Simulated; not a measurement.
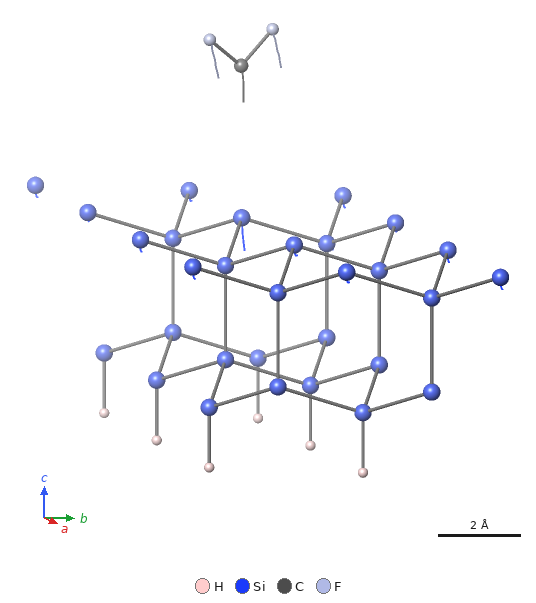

First-principles dynamics of CF2 on Si(111), underside capped with H (33 atoms in the cell), 135 fs long. Lines trace each atom's path, in the colour of its element; spheres stand at the starting positions. Fixed atoms have no trace. Seen slightly off an axis in the simulation cell, with the vacuum cut short.

These are results of an electronic-structure code, DFT PBEsol, scalar-relativistic, plane waves, PAW, not measurements. Set-up: plane-wave cutoff 420 eV; k-point mesh 1 × 2 × 1; Fermi-Dirac smearing 0.05 eV; 12 atoms held fixed; constant energy (NVE); time step 0.75 fs; at the start 3 atoms move with typed velocities and the others are at rest.

> What do the traces tell about the motion?

In the second half of the run the atoms are, in the root-mean-square, this far from where they began (common drift taken out): F 0.76 Å, C 0.69 Å, Si 0.22 Å. Against the typical shortest distance between atoms in the first frame, about 2.4 Å, the C and F atoms wander away from their sites and keep going, while the Si atoms only vibrate. The mean temperature in the second half is 170 K (standard deviation 28 K). It is well above the start because potential energy is released as heat. The potential energy in the second half lies on average 10.9 meV per atom below the first frame. The total energy stays between −0.0043 and 0 meV per atom of its start. A straight-line fit has a slope that amounts to +0.00033 meV per atom over 135 fs (under 0.1 % of the mean kinetic energy), and the ripple about it is under 0.1 % of the kinetic energy's fluctuation. With a drift under 2 % and a ripple under 7 %, the integration is accurate.

Limits of the set-up: the k-point mesh may be coarse for a cell with partly filled bands; the periodic images lie only 7.7 Å apart, so the values are limited by the cell's size.

The run took 28 min on 2 threads of Intel(R) Xeon(R) Platinum 8259CL CPU @ 2.50GHz (Skylake/Cascade Lake), with other jobs on the host, peak memory 2.2 GiB.

PAW datasets: the set soft_1.
